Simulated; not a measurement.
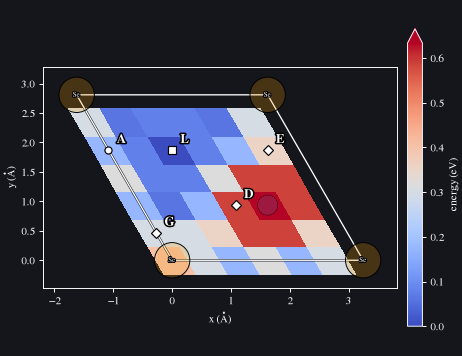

H on a two-dimensional sheet of WSe₂ of the 1T type (3 atoms of substrate and one adsorbate in a 1 × 1 cell). 
- H is moved over the surface cell; relaxed at each place: the height of the adsorbate's atoms; substrate rigid; the origin of the map has the adsorbate above Se2.
- Places are given modulo a cell vector. The map is drawn in real space over the plane of the surface.
- Grid: 6 × 6 points; 10 points were computed and 26 follow by symmetry.
- All energies are given in eV relative to the lowest grid point.
- At some places the adsorbate sinks to or below the level of the top layer. With one adsorbate in each 1 × 1 cell, its nearest image is 3.2 Å away, so neighbouring adsorbates interact.
- Method: DFT PBE+D3(BJ), scalar-relativistic, plane waves, PAW. Settings: cutoff 420 eV, k-mesh 9×9×1, gaussian smearing 0.1 eV, spin-polarised.

In the figure: one coloured cell a grid point, labelled circles for the atoms of the top layer and small ones for the second layer, the outline of one cell of the plane, one colour for all values above the top of the scale, lettered points.

Is G the lowest point of the computed grid?

No. G lies 0.300 eV above the lowest grid point, which is at a place at or below the level of the top layer, (2/6, 4/6) of the cell vectors.

Rank the lettered points by energy, lowest first.

L (0.000 eV), A (0.173 eV), G (0.300 eV), E (0.355 eV), D (0.588 eV).

PAW datasets: the set soft_1.

Time and hardware: the run behind this (4 atoms in its input) needed 7.9 min on 2 threads of Intel Xeon 6975P-C (Granite Rapids). Launch command: `dft run input.yaml --threads 2 --pin off --max-ram 6144MiB --backend cpu --events-out ev --progress --plain --runs-dir out`. The host was shared, and the program was a development build.
